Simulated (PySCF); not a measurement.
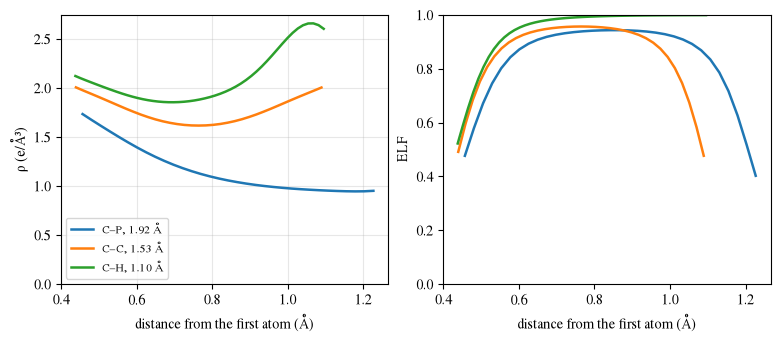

*C₁₂H₂₇P (SMILES CC(C)(C)P(C(C)(C)C)C(C)(C)C). Electron density and electron localisation function along straight lines between neighbouring atoms. The curves leave out the atomic cores.*

Geometry: PBE0-D3(BJ)/def2-SVP.

Method: PBE0/pcSseg-1, SCF density, gas phase, non-relativistic (PySCF 2.14.0).

```xyz
40

C     0.6332   -2.4816   -0.3714
C    -0.4895   -1.4391   -0.3195
C    -1.1947   -1.4158   -1.6761
C    -1.4619   -1.9436    0.7593
P     0.2351    0.2201    0.3329
C    -1.0408    1.6023   -0.0783
C    -0.6808    2.8037    0.8111
C    -1.1426    2.0579   -1.5342
C    -2.4293    1.1530    0.3913
C     1.8242    0.5896   -0.6892
C     1.7826    0.3089   -2.1919
C     2.9561   -0.2292   -0.0463
C     2.2144    2.0570   -0.4768
H     0.1836   -3.4763   -0.5300
H     1.3396   -2.3124   -1.1940
H     1.1971   -2.5217    0.5728
H    -2.0951   -0.7875   -1.6709
H    -1.5181   -2.4383   -1.9392
H    -0.5397   -1.0610   -2.4828
H    -1.7902   -2.9649    0.5002
H    -2.3622   -1.3273    0.8585
H    -0.9701   -1.9839    1.7428
H    -1.4741    3.5663    0.7277
H     0.2634    3.2838    0.5321
H    -0.6076    2.5033    1.8672
H    -0.2093    2.5055   -1.9003
H    -1.4130    1.2375   -2.2121
H    -1.9261    2.8310   -1.6223
H    -2.8615    0.3613   -0.2339
H    -2.4143    0.8063    1.4357
H    -3.1146    2.0157    0.3392
H     1.6312   -0.7554   -2.4162
H     2.7470    0.5983   -2.6453
H     0.9954    0.8777   -2.7039
H     3.0022   -0.0531    1.0390
H     2.8584   -1.3081   -0.2085
H     3.9204    0.0819   -0.4834
H     2.2332    2.3235    0.5909
H     1.5528    2.7589   -1.0005
H     3.2318    2.2124   -0.8736
```

Question: What can be read from the curves?

Answer: C–P (1.92 Å): ρ is about 0.99 e/Å³ halfway; the ELF peaks at about 0.95 between the atoms (a shared electron pair).
C–C (1.53 Å): ρ at the midpoint is about 1.6 e/Å³; the ELF peaks at about 0.95 between the atoms: localised, covalent bonding.
C–H (1.10 Å): the density is about 2 e/Å³ at the midpoint; the ELF climbs to about 1 towards the hydrogen, as it does in any bond to H: a covalent bond by its length.

Timing: the PBE0/pcSseg-1 NMR shielding run behind this (40 atoms in its input) took 3.5 min (wall time) on one thread of Arm Neoverse V1, with a peak memory of 2.3 GiB. The host was shared, so the time is rough.
